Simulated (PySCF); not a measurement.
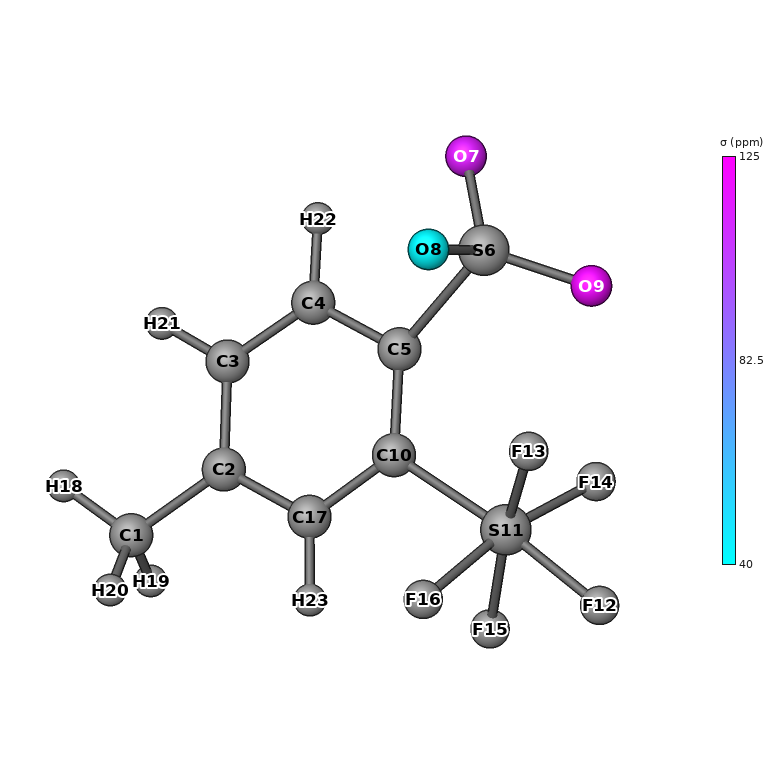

Atoms are coloured by their isotropic NMR shieldings (O only, the others grey). Charge −1, singlet. Computed geometry: GFN2-xTB optimisation. No frequency run is at hand to confirm it as a minimum. Properties computed with GIAO PBE0/pcSseg-1 NMR shielding, non-relativistic, gas phase (PySCF 2.14.0).

List the isotropic NMR shieldings of the O atoms.

| atom | σ (ppm) |
| --- | --- |
| O7 | 113.8 |
| O8 | 42.2 |
| O9 | 120.3 |

Run time: the PBE0/pcSseg-1 NMR shielding run behind this (23 atoms in its input) took 73 s (wall time) on one thread of Arm Neoverse N1, with a peak memory of 0.75 GiB. The host was shared with other jobs.
